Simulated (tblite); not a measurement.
C$_{6}$H$_{10}$N$_{2}$Si: geometry relaxation

The run: geometry relaxation of C$_{6}$H$_{10}$N$_{2}$Si. Method and program: GFN2-xTB geometry optimisation, gas phase (tblite 0.8.0).

It belongs to a series of runs on one base structure; here: C replaced by Si.

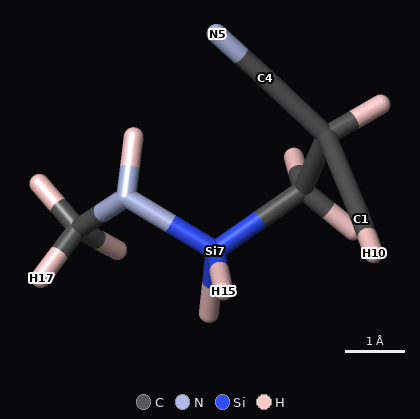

The input geometry (stick view, seen at a tilt; atoms are numbered from 1 in the order of the input). Bond lengths as drawn: C–C 1.22 to 1.51 Å, C–H 1.06 to 1.11 Å, C–N 1.15 to 1.46 Å, C–Si 1.85 Å, H–N 1.04 Å, H–Si 1.48 Å and N–Si 1.77 Å.

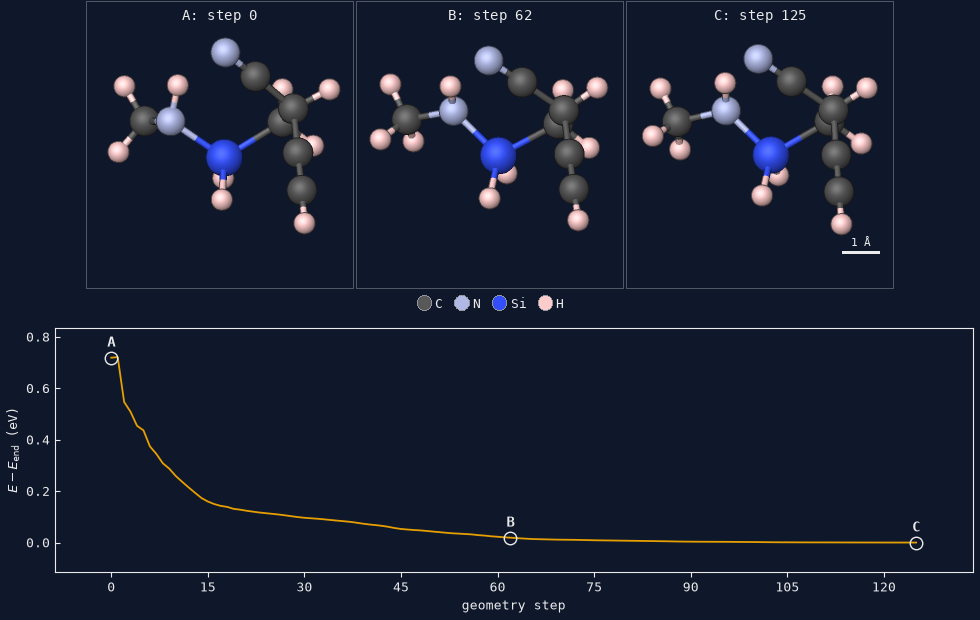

Frames of the relaxation (ball-and-stick view, seen at a tilt) above the curves, on which the letters mark them (steps are counted from 0).

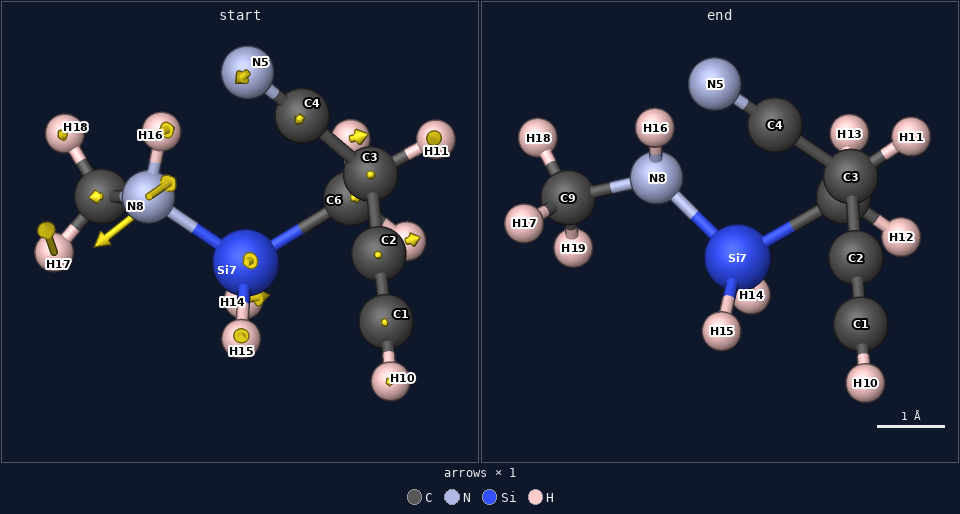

Before (left) and after (right) the relaxation, at one scale (ball-and-stick view, seen at a tilt). The yellow arrows give the displacements, at true length. The largest move after the best rigid fit is that of H19, 1.13 Å. By element the largest moves are H 1.13 Å, N 0.83 Å, Si 0.36 Å, C 0.24 Å. Among the contacts that change: Si7–N8 1.770 → 1.714 Å, C6–Si7 1.854 → 1.907 Å, C3–C6 1.510 → 1.538 Å, C3–C4 1.473 → 1.445 Å. Among the angles that change: Si7–N8–C9 107.2° → 122.3°, N8–Si7–H15 108.5° → 117.5°, C6–Si7–N8 113.4° → 106.2°. Over 125 geometry steps the energy falls by 0.719 eV. Largest force component: 2 eV/Å at the start, 0.006 eV/Å at the end. (Atoms are counted from 1 in the order of the input.)

The input that produced these results follows, with the program's output.

Input file:
```
{"job": {"kind": "relax", "xc": "GFN2-xTB", "basis": "xTB"}, "charge": 0, "multiplicity": 1}
C      3.318900    -0.001900     1.233900
C      2.560200     0.200300     0.297300
C      1.649200     0.408100    -0.823900
C      1.069100     1.756500    -0.706900
N      0.623100     2.805300    -0.577100
C      0.600800    -0.677300    -0.877000
Si    -0.430600    -0.764800     0.661700
N     -1.596700     0.559500     0.802300
C     -2.927200    -0.029700     0.749200
H      3.956500    -0.177400     2.068000
H      2.239900     0.340900    -1.757700
H      1.140200    -1.644800    -0.977300
H     -0.043900    -0.593500    -1.776300
H     -1.196800    -2.031700     0.626600
H      0.396400    -0.792500     1.882900
H     -1.512600     1.270400     0.053000
H     -3.294800    -0.316100     1.749900
H     -3.674500     0.637000     0.282000
H     -2.887000    -0.938900     0.112300
```

The first line tells a small driver script what to run in tblite; the rest is the geometry in Å.

Launched with:
```bash
OMP_NUM_THREADS=1 python <driver script> task.json out
```

The program's output:
```
step      E/eV     max force
  0    -690.98129    2.574
  1    -690.97932    6.579
  2    -691.15355    0.988
  3    -691.19206    0.625
  4    -691.24621    0.762
  5    -691.26378    3.188
  6    -691.32619    0.777
  7    -691.35548    0.813
  8    -691.39178    0.724
  9    -691.41272    0.453
 10    -691.44111    0.434
 11    -691.46388    0.569
 12    -691.48558    0.429
 13    -691.50665    0.411
 14    -691.52693    0.614
 15    -691.54084    0.457
 16    -691.55069    0.387
 17    -691.55775    0.149
 18    -691.56166    0.192
 19    -691.56925    0.206
 20    -691.57236    0.145
 21    -691.57658    0.148
 22    -691.58012    0.183
 23    -691.58348    0.159
 24    -691.58610    0.121
 25    -691.58864    0.127
 26    -691.59131    0.161
 27    -691.59447    0.177
 28    -691.59797    0.157
 29    -691.60134    0.121
 30    -691.60396    0.098
 31    -691.60591    0.117
 32    -691.60770    0.108
 33    -691.60987    0.118
 34    -691.61241    0.131
 35    -691.61485    0.140
 36    -691.61706    0.128
 37    -691.61952    0.114
 38    -691.62280    0.140
 39    -691.62658    0.161
 40    -691.62981    0.141
 41    -691.63236    0.145
 42    -691.63512    0.132
 43    -691.63901    0.142
 44    -691.64378    0.202
 45    -691.64752    0.134
 46    -691.64962    0.168
 47    -691.65151    0.103
 48    -691.65304    0.091
 49    -691.65524    0.125
 50    -691.65770    0.115
 51    -691.65997    0.106
 52    -691.66227    0.122
 53    -691.66437    0.167
 54    -691.66563    0.098
 55    -691.66711    0.126
 56    -691.66867    0.105
 57    -691.67146    0.124
 58    -691.67328    0.136
 59    -691.67594    0.123
 60    -691.67776    0.108
 61    -691.67987    0.107
 62    -691.68140    0.096
 63    -691.68307    0.160
 64    -691.68465    0.096
 65    -691.68608    0.095
 66    -691.68703    0.070
 67    -691.68763    0.064
 68    -691.68821    0.063
 69    -691.68886    0.051
 70    -691.68921    0.043
 71    -691.68948    0.039
 72    -691.68979    0.049
 73    -691.69026    0.071
 74    -691.69084    0.079
 75    -691.69139    0.067
 76    -691.69179    0.045
 77    -691.69211    0.038
 78    -691.69245    0.050
 79    -691.69281    0.054
 80    -691.69315    0.050
 81    -691.69349    0.054
 82    -691.69383    0.049
 83    -691.69416    0.067
 84    -691.69451    0.051
 85    -691.69494    0.038
 86    -691.69524    0.046
 87    -691.69576    0.064
 88    -691.69625    0.055
 89    -691.69661    0.057
 90    -691.69684    0.044
 91    -691.69701    0.036
 92    -691.69716    0.037
 93    -691.69727    0.030
 94    -691.69735    0.033
 95    -691.69745    0.031
 96    -691.69760    0.033
 97    -691.69779    0.039
 98    -691.69798    0.032
 99    -691.69815    0.037
100    -691.69836    0.033
101    -691.69864    0.048
102    -691.69893    0.051
103    -691.69915    0.027
104    -691.69930    0.028
105    -691.69940    0.074
106    -691.69949    0.082
107    -691.69960    0.027
108    -691.69968    0.033
109    -691.69971    0.032
110    -691.69974    0.021
111    -691.69979    0.022
112    -691.69983    0.019
113    -691.69988    0.016
114    -691.69994    0.017
115    -691.70001    0.024
116    -691.70005    0.023
117    -691.70009    0.017
118    -691.70012    0.016
119    -691.70017    0.017
120    -691.70021    0.015
121    -691.70025    0.013
122    -691.70027    0.011
123    -691.70029    0.011
124    -691.70031    0.010
125    -691.70033    0.009
```

Trajectory as extended XYZ (Å, eV, eV/Å), 6 of the 126 frames kept, from step=0 to step=125:
```
19
Properties=species:S:1:pos:R:3:forces:R:3 step=0 energy=-690.98129
C     3.3189   -0.0019    1.2339   -1.4020   0.3850  -1.6700
C     2.5602    0.2003    0.2973    1.5820  -0.3650   1.9970
C     1.6492    0.4081   -0.8239    0.4480   0.7980  -0.2420
C     1.0691    1.7565   -0.7069    0.1460  -0.2410   0.0830
N     0.6231    2.8053   -0.5771    0.2180  -0.5640  -0.1680
C     0.6008   -0.6773   -0.8770    0.0620  -1.0560  -0.9290
Si   -0.4306   -0.7648    0.6617   -0.7030   0.4530   1.5660
N    -1.5967    0.5595    0.8023    0.4880  -0.5090  -0.9260
C    -2.9272   -0.0297    0.7492   -0.9380  -0.1770  -0.5870
H     3.9565   -0.1774    2.0680   -0.3240   0.1090  -0.5030
H     2.2399    0.3409   -1.7577   -0.0130   0.3550   0.1280
H     1.1402   -1.6448   -0.9773   -0.2590   0.5090  -0.0450
H    -0.0439   -0.5935   -1.7763    0.4480   0.1460   0.3230
H    -1.1968   -2.0317    0.6266    0.3080   0.0440  -0.0810
H     0.3964   -0.7925    1.8829   -0.1500   0.0920  -0.2050
H    -1.5126    1.2704    0.0530   -0.0120  -0.4690   0.8200
H    -3.2948   -0.3161    1.7499    0.3670   0.1840  -0.3920
H    -3.6745    0.6370    0.2820    0.3910  -0.0610   0.3940
H    -2.8870   -0.9389    0.1123   -0.6570   0.3660   0.4370
19
Properties=species:S:1:pos:R:3:forces:R:3 step=25 energy=-691.58864
C     3.3819    0.0343    1.2218   -0.0300   0.0060   0.0000
C     2.6515    0.2239    0.2935    0.0260   0.0090   0.0400
C     1.7418    0.4153   -0.8242    0.0550   0.0250   0.0300
C     1.1022    1.7058   -0.7012   -0.0070  -0.0690   0.0430
N     0.5709    2.7125   -0.5969   -0.0100   0.0440   0.0070
C     0.6926   -0.7062   -0.8790    0.0650   0.0100  -0.0350
Si   -0.4368   -0.8654    0.6504   -0.0130   0.0640  -0.0390
N    -1.7138    0.2450    0.3653   -0.1090  -0.0110  -0.0640
C    -3.1002   -0.0030    0.7009   -0.0490   0.0110   0.0670
H     4.0093   -0.1386    2.0446    0.0300   0.0220  -0.0290
H     2.3240    0.4145   -1.7591    0.0170   0.0520   0.0230
H     1.2385   -1.6363   -1.0199    0.0020  -0.0960  -0.0480
H     0.0827   -0.5395   -1.7671   -0.0320  -0.0830  -0.0370
H    -0.9901   -2.2197    0.6807   -0.0460   0.0180  -0.0520
H     0.3438   -0.6441    1.8732    0.0120  -0.0120   0.0480
H    -1.4853    1.2283    0.4032   -0.0040  -0.0230  -0.0090
H    -3.2567   -0.1629    1.7714    0.0030   0.0220   0.0600
H    -3.7171    0.8379    0.3896    0.0130   0.0170  -0.0380
H    -3.4489   -0.8927    0.1756    0.0780  -0.0050   0.0320
19
Properties=species:S:1:pos:R:3:forces:R:3 step=50 energy=-691.65770
C     3.4663    0.0972    1.2364   -0.0280  -0.0030  -0.0050
C     2.6943    0.2241    0.3308   -0.0440  -0.0180  -0.0040
C     1.7727    0.4066   -0.7833    0.0190   0.0380   0.0340
C     1.0690    1.6519   -0.5780   -0.0400   0.0180   0.0510
N     0.4815    2.6138   -0.3840    0.0240   0.0110  -0.0330
C     0.7634   -0.7476   -0.9218    0.0470   0.0300   0.0040
Si   -0.5404   -0.8918    0.4662    0.0680  -0.0450   0.0180
N    -1.7968    0.2508    0.2301    0.0880   0.0460  -0.0090
C    -3.1054    0.0559    0.8147    0.0370   0.0460  -0.0250
H     4.1389   -0.0260    2.0337   -0.0370  -0.0040  -0.0470
H     2.3674    0.4995   -1.7064   -0.0200  -0.0120   0.0320
H     1.3330   -1.6763   -0.9412    0.0150  -0.0220  -0.0130
H     0.2800   -0.6544   -1.8942   -0.0650   0.0100   0.0120
H    -1.2080   -2.1868    0.3087    0.0560  -0.0340   0.0090
H     0.1836   -0.8318    1.7492   -0.0290  -0.0330  -0.0070
H    -1.5491    1.2324    0.1895   -0.0430  -0.1010  -0.0330
H    -3.1334    0.2776    1.8850    0.0240   0.0290   0.0440
H    -3.8251    0.6959    0.3101   -0.0890   0.0440  -0.0370
H    -3.4017   -0.9817    0.6774    0.0160   0.0020   0.0070
19
Properties=species:S:1:pos:R:3:forces:R:3 step=75 energy=-691.69139
C     3.4167    0.0913    1.2663   -0.0130  -0.0160  -0.0170
C     2.6364    0.2482    0.3733   -0.0050  -0.0030   0.0150
C     1.7182    0.4522   -0.7369   -0.0100  -0.0140   0.0160
C     0.9948    1.6839   -0.5151    0.0200   0.0420  -0.0230
N     0.4285    2.6641   -0.3499   -0.0050  -0.0510   0.0080
C     0.7607   -0.7374   -0.9261   -0.0040  -0.0060  -0.0170
Si   -0.5406   -1.0158    0.4404    0.0340   0.0040   0.0150
N    -1.7736    0.1374    0.1499   -0.0050  -0.0510  -0.0120
C    -3.0386    0.1242    0.8463    0.0080  -0.0060   0.0380
H     4.1028   -0.0651    2.0441   -0.0200   0.0070   0.0150
H     2.3214    0.5886   -1.6500   -0.0250   0.0000   0.0200
H     1.3732   -1.6341   -1.0110    0.0080  -0.0190   0.0030
H     0.2482   -0.6139   -1.8802   -0.0030   0.0160  -0.0340
H    -1.1648   -2.3265    0.2343    0.0190  -0.0010   0.0000
H     0.1299   -0.9977    1.7521    0.0060   0.0120  -0.0110
H    -1.4955    1.0779   -0.0890   -0.0210   0.0630  -0.0080
H    -2.9814    0.6082    1.8267   -0.0120   0.0110  -0.0050
H    -3.7986    0.6317    0.2510    0.0070   0.0200  -0.0040
H    -3.3476   -0.9079    0.9967    0.0200  -0.0060   0.0000
19
Properties=species:S:1:pos:R:3:forces:R:3 step=100 energy=-691.69836
C     3.3306    0.0633    1.3180    0.0090  -0.0310  -0.0070
C     2.5947    0.2274    0.3896    0.0060   0.0270   0.0020
C     1.7171    0.4517   -0.7483    0.0030  -0.0010   0.0000
C     0.9795    1.6743   -0.5234    0.0090   0.0090  -0.0030
N     0.3817    2.6327   -0.3434    0.0170  -0.0050  -0.0140
C     0.7600   -0.7299   -0.9754   -0.0040  -0.0100  -0.0040
Si   -0.5140   -1.0092    0.4145   -0.0080   0.0060   0.0080
N    -1.7699    0.1191    0.1233    0.0000   0.0260  -0.0100
C    -2.9995    0.1347    0.8801   -0.0010  -0.0240   0.0220
H     3.9785   -0.1098    2.1242   -0.0070   0.0110   0.0160
H     2.3447    0.6001   -1.6409    0.0020   0.0140  -0.0030
H     1.3680   -1.6270   -1.0846    0.0120  -0.0150   0.0130
H     0.2457   -0.5802   -1.9247   -0.0180   0.0180  -0.0100
H    -1.1099   -2.3383    0.2535    0.0010  -0.0060   0.0020
H     0.1798   -0.9362    1.7117   -0.0020  -0.0110  -0.0050
H    -1.5151    1.0517   -0.1720   -0.0100  -0.0040  -0.0020
H    -2.9088    0.6885    1.8209    0.0050  -0.0140  -0.0240
H    -3.7955    0.5866    0.2869   -0.0060   0.0150  -0.0010
H    -3.2773   -0.8905    1.1129   -0.0070  -0.0060   0.0200
19
Properties=species:S:1:pos:R:3:forces:R:3 step=125 energy=-691.70033
C     3.2991    0.0438    1.3420   -0.0020   0.0000  -0.0040
C     2.5854    0.2284    0.4000    0.0020  -0.0010   0.0040
C     1.7291    0.4544   -0.7539   -0.0010  -0.0020   0.0000
C     1.0021    1.6875   -0.5530    0.0040  -0.0010  -0.0010
N     0.4151    2.6566   -0.3977   -0.0050  -0.0010  -0.0030
C     0.7612   -0.7178   -0.9890   -0.0030   0.0010   0.0000
Si   -0.5140   -1.0007    0.4000    0.0040   0.0010  -0.0020
N    -1.7853    0.1124    0.1148    0.0060   0.0060  -0.0030
C    -2.9942    0.1237    0.9053   -0.0010  -0.0030   0.0030
H     3.9237   -0.1286    2.1667   -0.0030   0.0030   0.0010
H     2.3719    0.5916   -1.6377    0.0020  -0.0020   0.0000
H     1.3618   -1.6200   -1.1018   -0.0030   0.0050   0.0010
H     0.2485   -0.5553   -1.9378   -0.0030   0.0010   0.0030
H    -1.0955   -2.3374    0.2444   -0.0020  -0.0010  -0.0020
H     0.1803   -0.9232    1.6963   -0.0040  -0.0020  -0.0010
H    -1.5501    1.0430   -0.2020    0.0020  -0.0050   0.0040
H    -2.8822    0.6909    1.8348    0.0020  -0.0010  -0.0020
H    -3.8118    0.5605    0.3298    0.0000   0.0040  -0.0020
H    -3.2550   -0.9005    1.1616    0.0040  -0.0020   0.0010
```

Key numbers:

- outcome: converged
- total energy: −691.7003 eV
- hardware: 1 CPU thread, shared host
- wall time: 0.89 s
- peak memory: 0.18 GiB

Hardware used: one thread of Arm Neoverse V2. The machine was shared with other jobs.
